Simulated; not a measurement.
# Cl on Pt(100): the work function

The potential energy of an electron, averaged over planes parallel to the surface, for a clean slab of Pt(100) and one with Cl on its upper face (PBE). Zero is each slab's Fermi level.

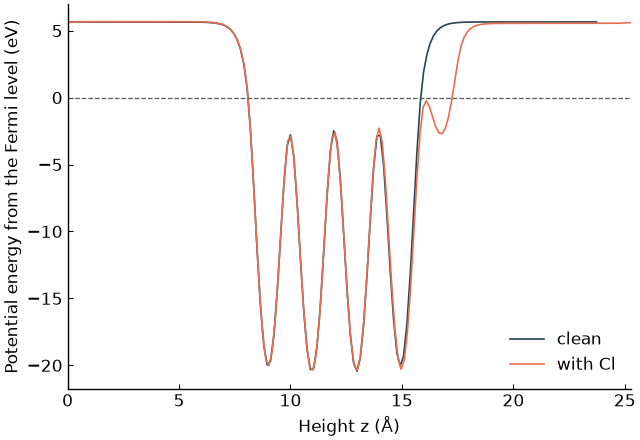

There is one Cl atom to 15.4 Å² of surface. Cl lowers the work function of the covered face from 5.66 to 5.55 eV; the bare lower face of the same slab stays at 5.68 eV. A drop means that the layer carries a dipole with its positive end outwards, of 0.01 e Å for each adsorbate. The slopes at the cell's edges are the counter-step of the dipole correction.

Values given without a source come from calculations.

What the underlying runs cost (PBE, cutoff 420 eV), all on 4 threads of Arm Neoverse V1, shared host:

| run | formula | atoms | k-mesh | wall time |
| --- | --- | --- | --- | --- |
| relaxation of atoms | Pt | 4 | 12×12×1 | 23 s |
| relaxation of atoms and DOS | Pt8Cl | 18 | 6×6×1 | 4.4 min |
